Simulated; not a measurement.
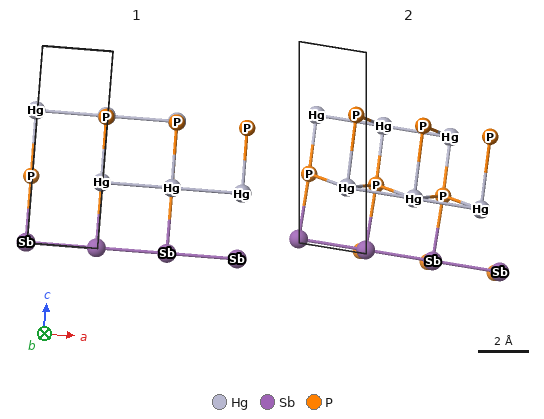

Two geometries of solid Hg₂SbP₃ (built on the Ca2CuO3-71 type type), drawn at one scale. One is the start of a relaxation, the other its converged end. A ball-and-stick model of the cell of the calculation, reduced to other axes, repeated 3 × 1 × 1 with one cell outlined, seen along the b axis. Lengths and directions refer to the drawn axes.

Computed with DFT, PBEsol, plane waves, PAW. Settings: plane-wave cutoff 420 eV; k-point mesh 8 × 8 × 8; occupations fermi dirac; smearing width 0.05 eV; no spin polarisation; cell and atoms relaxed; force threshold 0.01 eV/Å; at most 120 steps.

Which one is relaxed?

Answer. Structure 1 is the relaxed one. Case: shaken. The atom that moves furthest relative to the cell is a Hg atom (0.85 Å in a general direction near −a). By element the largest moves are Hg 0.85 Å, P 0.51 Å, Sb 0.14 Å. The drawn cell changes as follows: a 2.751 → 2.863 Å (+4.1 %), b 5.488 → 5.367 Å (−2.2 %), c 8.589 → 8.448 Å (−1.6 %), α 108.2° → 108.5°, β 98.8° → 90.1°, γ 90.1° → 90.0°; the volume changes by +1.2 %. Among the contacts that change: Hg–P 2.906 → 3.922 Å, Hg–P 2.956 → 3.923 Å, Hg–P 3.046 → 3.900 Å, Hg–P 3.224 → 3.901 Å. Bond angles that change, for instance: Hg–Hg–P 64.4° → 90.0°, Hg–Hg–P 115.6° → 90.0°, Hg–Hg–P 65.3° → 90.0°. The space group (tolerance 0.01 Å) goes from P1 (No. 1) to Cmmm (No. 65). Over 11 accepted moves (14 points after the start) the energy falls by 170 meV per atom. The largest force component goes from 1.3 to 0.0029 eV/Å. Pressure: 2.75 GPa at the start and 0.01 GPa at the end. The line search rejected the trial step at point 9 of the run. The SCF was repeated twice at an unchanged geometry on a basis and grid sized afresh for the cell, which shifted the energy by 0.6 meV per atom at most. Cost: 7.8 min on 2 threads of Intel(R) Xeon(R) 6975P-C (Granite Rapids), on a shared host, peak memory 1.1 GiB.
